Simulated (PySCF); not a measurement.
**NMR shielding calculation, with input and output: C7H14O**

- system: C7H14O
- method: GIAO PBE0/pcSseg-1 NMR shielding, non-relativistic, gas phase (PySCF 2.14.0)

The geometry comes from this level: PBE0-D3(BJ)/def2-SVP. Figures and captions count atoms from 1; the log counts them from 0 in places.

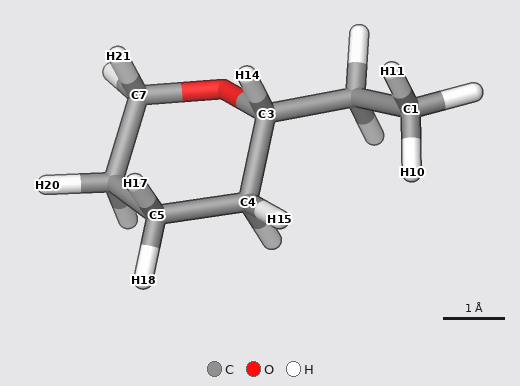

The structure (stick view, seen at a tilt; atoms are numbered from 1 in the order of the input). Bond lengths as drawn: C–C 1.52 to 1.53 Å, C–H 1.10 to 1.11 Å and C–O 1.40 to 1.41 Å.

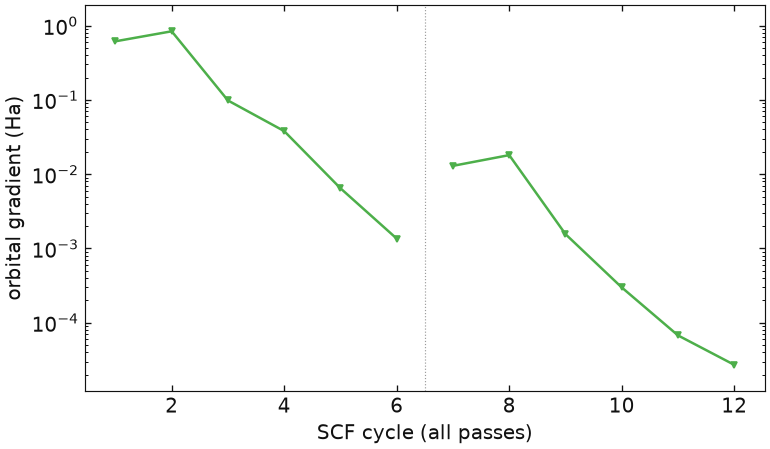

Convergence of the self-consistent field: orbital gradient against the SCF cycle. The dotted line marks the change from a coarse to the final integration grid. The first 6 cycles use a coarse grid, the final grid takes over at cycle 7, and the field converges after 12 cycles in all.

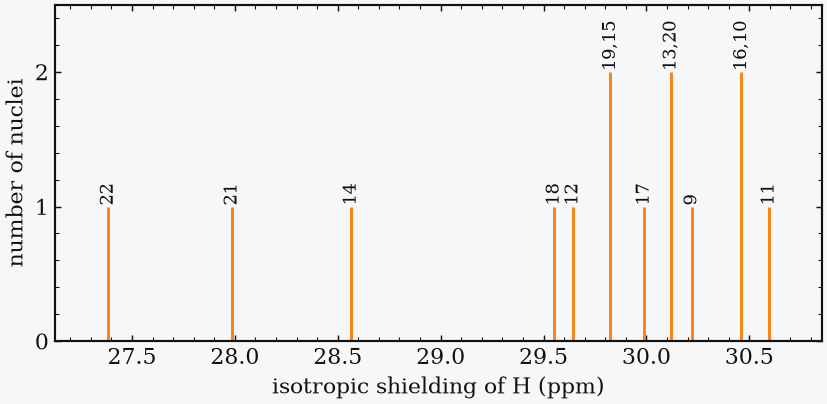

Isotropic shieldings of the hydrogen nuclei in this fixed geometry, labelled by atom number; shielding grows to the right, so chemical shift grows to the left. The least shielded is H22 (27.4 ppm), the most shielded H11 (30.6 ppm).

The input and output of the run follow.

Input
```
{"job": {"xc": "PBE0", "basis": "pcSseg-1", "kind": "nmr", "pop": false}, "charge": 0, "multiplicity": 1}
C      2.884423    -0.505752     0.057065
C      1.886011     0.549208    -0.388990
C      0.461727     0.305427     0.079159
C     -0.185051    -0.945357    -0.509182
C     -1.648981    -1.050081    -0.093927
C     -2.376968     0.252885    -0.401044
C     -1.608094     1.424509     0.187835
O     -0.280873     1.455693    -0.264195
H      3.904677    -0.240268    -0.256980
H      2.660893    -1.496179    -0.368476
H      2.894277    -0.610790     1.154268
H      2.182449     1.540290    -0.009055
H      1.875037     0.634492    -1.489384
H      0.464921     0.201944     1.189020
H      0.372351    -1.841981    -0.195148
H     -0.110209    -0.883611    -1.609637
H     -1.705020    -1.250586     0.991767
H     -2.136107    -1.902678    -0.593331
H     -2.448177     0.391686    -1.493546
H     -3.406125     0.240464    -0.006500
H     -1.630798     1.364190     1.297824
H     -2.060773     2.385880    -0.098746
```

The first line tells a small driver script what to run in PySCF; the rest is the geometry in Å.

Command:
```bash
OMP_NUM_THREADS=1 python <driver script> task.json out
```

Output
```
coarse grid: 17368 points
cycle   1  E = -349.7978109706  dE =  8.666e-01  |g| = 6.155e-01  |ddm| = 3.961e+00
cycle   2  E = -349.7406757690  dE =  5.714e-02  |g| = 8.397e-01  |ddm| = 1.416e+00
cycle   3  E = -349.8786502527  dE = -1.380e-01  |g| = 9.835e-02  |ddm| = 9.310e-01
cycle   4  E = -349.8802226123  dE = -1.572e-03  |g| = 3.804e-02  |ddm| = 9.835e-02
cycle   5  E = -349.8805434888  dE = -3.209e-04  |g| = 6.465e-03  |ddm| = 3.595e-02
cycle   6  E = -349.8805516416  dE = -8.153e-06  |g| = 1.358e-03  |ddm| = 6.920e-03
final grid: 164872 points
cycle   7  E = -349.9416456463  dE = -5.775e-05  |g| = 1.296e-02  |ddm| = 3.783e-02
cycle   8  E = -349.9416155616  dE =  3.008e-05  |g| = 1.807e-02  |ddm| = 2.281e-02
cycle   9  E = -349.9416820493  dE = -6.649e-05  |g| = 1.560e-03  |ddm| = 1.354e-02
cycle  10  E = -349.9416825467  dE = -4.974e-07  |g| = 2.990e-04  |ddm| = 1.812e-03
cycle  11  E = -349.9416825639  dE = -1.718e-08  |g| = 6.756e-05  |ddm| = 3.457e-04
cycle  12  E = -349.9416825647  dE = -8.564e-10  |g| = 2.713e-05  |ddm| = 8.722e-05
converged SCF energy = -349.9416825647

GIAO shielding tensors (ppm)
atom      isotropic    diamagn.    paramagn.     s11        s22        s33       span
  0 C      173.182     246.145     -72.962    164.806    169.586    185.155     20.350
  1 C      152.154     246.086     -93.932    137.534    147.723    171.205     33.671
  2 C      104.712     246.195    -141.484     80.361     97.208    136.565     56.204
  3 C      152.331     250.220     -97.889    137.495    154.687    164.812     27.317
  4 C      158.540     246.786     -88.246    153.274    159.004    163.341     10.067
  5 C      155.873     248.713     -92.841    146.985    156.508    164.125     17.139
  6 C      114.926     243.073    -128.147     91.803     99.988    152.987     61.183
  7 O      260.461     398.747    -138.286    230.320    257.438    293.625     63.305
  8 H       30.220      26.463       3.757     25.639     27.236     37.787     12.148
  9 H       30.477      29.660       0.817     25.445     30.278     35.707     10.261
 10 H       30.595      29.261       1.334     26.309     28.603     36.873     10.564
 11 H       29.642      30.670      -1.028     24.664     29.379     34.882     10.218
 12 H       30.099      31.163      -1.064     26.027     29.824     34.445      8.418
 13 H       28.564      33.454      -4.890     26.324     27.774     31.595      5.271
 14 H       29.838      32.751      -2.913     24.374     30.256     34.884     10.510
 15 H       30.446      32.611      -2.165     26.283     30.232     34.822      8.539
 16 H       29.988      30.964      -0.976     26.260     28.170     35.534      9.274
 17 H       29.551      29.510       0.041     24.654     27.324     36.674     12.021
 18 H       29.810      29.885      -0.075     26.479     27.433     35.518      9.039
 19 H       30.139      28.507       1.632     25.966     27.366     37.084     11.118
 20 H       27.985      29.930      -1.945     23.080     27.415     33.461     10.381
 21 H       27.384      28.363      -0.979     22.566     26.457     33.128     10.562
```

Summary

```csv
quantity,value
outcome,converged
total energy,−349.941683 hartree
HOMO,−7.12 eV
LUMO,1.55 eV
dipole moment,1.27 D
"isotropic shielding, C",104.7 to 173.2 ppm
"isotropic shielding, O",260.5 ppm
"isotropic shielding, H",27.4 to 30.6 ppm
hardware,"1 CPU thread, shared host"
wall time,16 s
peak memory,1.3 GiB
```

Hardware used: one thread of AMD EPYC 9R45. The machine was shared with other jobs.
